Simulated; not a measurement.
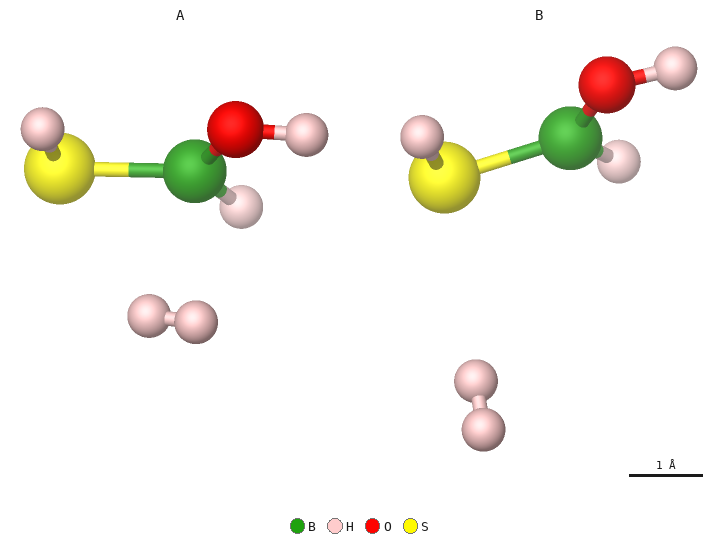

Two geometries of BH5SO, drawn at one scale. One is the start of a relaxation, the other its converged end. The picture is a ball-and-stick view, seen face on.

The calculation used RKS PBE/def2-SVP. (no spin polarisation; force threshold 0.03 eV/Å; at most 50 steps)

> Which geometry has the lower energy?

Structure B is the relaxed one. The run was meant to prepare an end point of a later path (reaction) calculation, from a guessed geometry; whether the relaxed structure still is that end point isn't judged here. The largest move after the best rigid fit is that of an H atom, 1.81 Å. By element the largest moves are H 1.81 Å, O 0.67 Å, B 0.53 Å, S 0.38 Å. Near-neighbour distances that change, for instance: B–S 1.863 → 1.812 Å, H–H 0.722 → 0.771 Å, B–H 1.211 → 1.218 Å. The energy falls by 0.257 eV in 20 accepted moves (22 points after the start). Largest force component: 1.9 eV/Å at the start, 0.019 eV/Å at the end. The line search rejected the trial steps at points 9, 12 of the run, counted from 0. The forces were under the threshold at step 10 (counted from 0), but the run went on from there.

Limits of the set-up: the start holds two separate molecules, 2.3 Å apart at their closest, whose relative position is a soft coordinate and is computed without a dispersion correction.

Timing: the PBE/def2-SVP relaxation behind this (8 atoms in its input) took 38 s of wall time on one thread of Arm Neoverse V1, with a peak memory of 0.13 GiB. Command: `dft run input.yaml --threads 1 --pin off --max-ram 2048MiB --backend cpu --events-out ev --progress --plain --runs-dir out`. The host was shared, so the time is rough. The program was a development build.
